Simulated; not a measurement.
The Eliashberg function α²F against phonon energy computed for BaAgPt in the AlB2 type, space group P-6m2.

Method: DFT PBE, scalar-relativistic, plane waves, PAW; PAW set soft_1. Run with cutoff 420 eV, 6×6×6 k-mesh, Methfessel-Paxton occupations, smearing width 0.2 eV, 12×12×12 scattering mesh, 3×3×2 q-mesh, PAW set soft 1. The resistivity is not converged: the component that moves most changes by 20 % between the two finest meshes at 300 K. No spin–orbit coupling, which matters for Pt. The structure is a hand-built model.

The structure was built from a prototype and need not be the compound's stable phase.

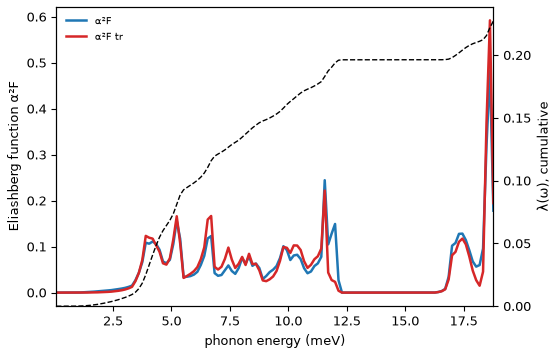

Eliashberg function α²F against phonon energy. The dashed line is the running λ.

Describe the result.

λ = 2∫α²F(ω)/ω dω weights soft modes most: the lower half of the spectrum holds 44 % of the area but 67 % of λ. The coupling constant from the curve is λ = 0.23; modes below 6.70 meV give half. Distinct peaks of the Eliashberg function α²F (α²F) stand at 5.23, 6.70, 11.56, 17.45 and 18.63 meV; the one at 18.6 meV is strongest.

The Eliashberg function α²F has structure finer than the step of the table below, so its rows give means over 1 meV, whole bins alone (the curve runs from 0.074 to 18.8 meV). Peaks (meV: height): α²F 5.2: 0.156, 6.7: 0.123, 9.8: 0.101, 11.6: 0.244, 17.4: 0.128, 18.6: 0.483; α²F tr 5.2: 0.166, 6.7: 0.167, 11.6: 0.222, 17.4: 0.117, 18.6: 0.592.

Eliashberg function α²F against phonon energy; means over each step:

| phonon energy (meV) | α²F | α²F tr |
| --- | --- | --- |
| 1 | 4.2e-4 | 5.5e-5 |
| 2 | 0.00350 | 0.00106 |
| 3 | 0.0123 | 0.00911 |
| 4 | 0.0879 | 0.0927 |
| 5 | 0.0927 | 0.0933 |
| 6 | 0.0511 | 0.0605 |
| 7 | 0.0642 | 0.0904 |
| 8 | 0.0601 | 0.0688 |
| 9 | 0.0475 | 0.0395 |
| 10 | 0.0813 | 0.0895 |
| 11 | 0.0663 | 0.0799 |
| 12 | 0.0877 | 0.0401 |
| 13 | 0 | 0 |
| 14 | 0 | 0 |
| 15 | 0 | 0 |
| 16 | 3.2e-4 | 2.8e-4 |
| 17 | 0.0722 | 0.0614 |
| 18 | 0.107 | 0.0873 |

The run (DFPT phonons and electron-phonon coupling, PBE, BaAgPt, 3 atoms, k-mesh 6×6×6, cutoff 420 eV, q-mesh 3×3×2, dense mesh 12×12×12) took 10 min on 4 threads of Intel Xeon Platinum 8488C (Sapphire Rapids), shared host.

[Hosts, paths, dates, database ids (printed as entryN), source tags and the programs' standing remarks are cut or masked in the printed files.]
